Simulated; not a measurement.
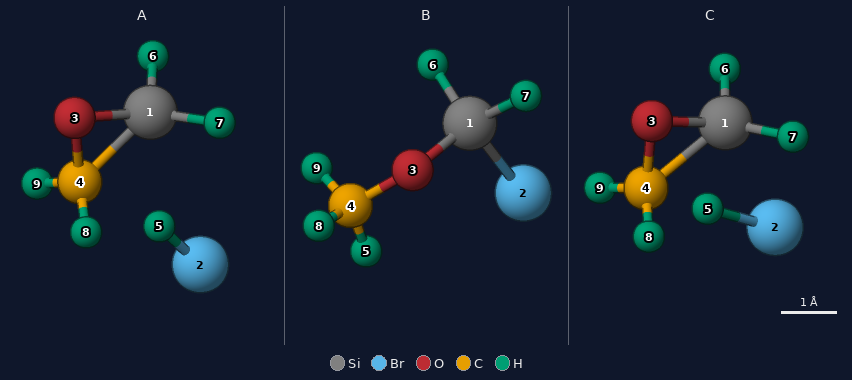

Three geometries of CH₅BrOSi: a saddle point and the two minima that it joins, in shuffled order. Style: ball-and-stick. Shown at a tilt. Sticks join atoms that are closer than about 1.2 times the sum of their covalent radii (a little more with hydrogen).

Stationary points at PBE0-D4/def2-TZVP, single-point energies with CCSD(T)/CBS, B2PLYP, B97M-V, PBE0-D4 (def2-TZVPP where no basis is named). The energies are electronic, without zero-point or thermal terms, and both ends are the minima reached downhill from the saddle, with any fragments still in contact. CCSD(T)/CBS stands for a frozen-core estimate: MP2 correlation extrapolated from def2-TZVPP and def2-QZVPP, CCSD(T) minus MP2 from the smaller set.

Q: Which frame is the transition state, what reaction does it lead through, and what barrier is to be expected?

A: Frame C is the saddle point. Counted by bonded pieces, B holds CH₅BrOSi and A holds CH₄OSi + HBr. From B over the saddle to A, bonds form: Si1–C4 (2.69 → 1.90 → 1.82 Å), Br2–H5 (3.33 → 1.69 → 1.44 Å). Bonds break: Si1–Br2 (2.23 → 2.89 → 3.90 Å), C4–H5 (1.09 → 1.59 → 2.30 Å). The saddle has one imaginary mode, 819i cm⁻¹. With CCSD(T)/CBS the barrier is 3.44 eV from B and 0.48 eV from A, and A lies 2.96 eV above B. By Pauling bond orders of the changing bonds the saddle lies closer to A, the higher end, as Hammond's postulate suggests.

```tsv
level	barrier from B (eV)	barrier from A (eV)	A less B (eV)
CCSD(T)/CBS	3.44	0.48	2.96
B2PLYP	3.42	0.50	2.92
B97M-V	3.33	0.48	2.84
PBE0-D4	3.21	0.32	2.89
```

Against CCSD(T)/CBS, B2PLYP comes closest on the barrier from B (−0.02 eV) and PBE0-D4 misses most (−0.22 eV).

Time and hardware: 12 of the runs behind this (inputs of 9 atoms) took 2.7 s to 2.1 min of wall time each (median 7 s), on 4 threads of Arm Neoverse V1. For example: PBE0-D4/def2-TZVPP (3 runs), 2.7 to 3.4 s each; B97M-V/def2-TZVPP (3 runs), 8.5 to 11 s each; PBE0-D4/def2-TZVP vibrational analysis (3 runs), 1.9 to 2.1 min each. Launch command: `dft run in.yaml --threads 4 --pin off --events-out ev --progress --plain --max-ram 9574MiB`. Each time covers all that its run computed. The hosts were shared, so the times are rough. The program was a development build.
